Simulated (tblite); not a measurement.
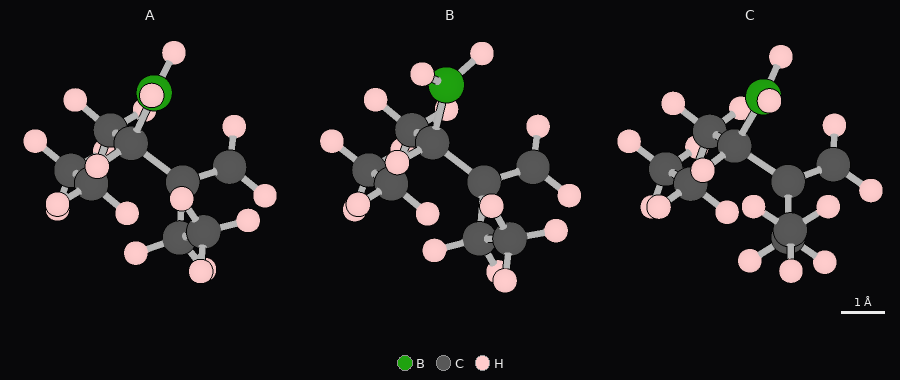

3 geometries from one relaxation of C₈H₁₇B, in shuffled order. Style: ball-and-stick. Shown from a free direction.

The calculation used GFN2-xTB geometry optimisation, gas phase (tblite). 

Put them in the order of the run, from the start to the converged end.

B, A, C. They are steps 0, 39, 169, at +6.27 kcal/mol, +1.02 kcal/mol relative to the last. An H atom moves most after the best rigid fit: 1.30 Å. Largest moves by element: H 1.30 Å, C 0.52 Å, B 0.50 Å. Near-neighbour distances that change, for instance: C–C 1.560 → 1.532 Å, B–C 1.598 → 1.572 Å, C–H 1.110 → 1.088 Å, B–H 1.187 → 1.169 Å. Among the angles between lasting bonds that change: B–C–C 110.6° → 94.5°, B–C–H 106.2° → 114.9°, B–C–C 110.2° → 117.8°. Among other motions, groups turn about C–C by about 35°, B–C by about 30°. Over 169 geometry steps the energy falls by 6.27 kcal/mol.

The GFN2-xTB geometry optimisation behind this (26 atoms in its input) needed 2.5 s (wall time) on one thread of Arm Neoverse N1, with a peak memory of 0.19 GiB. The host was shared with other jobs.
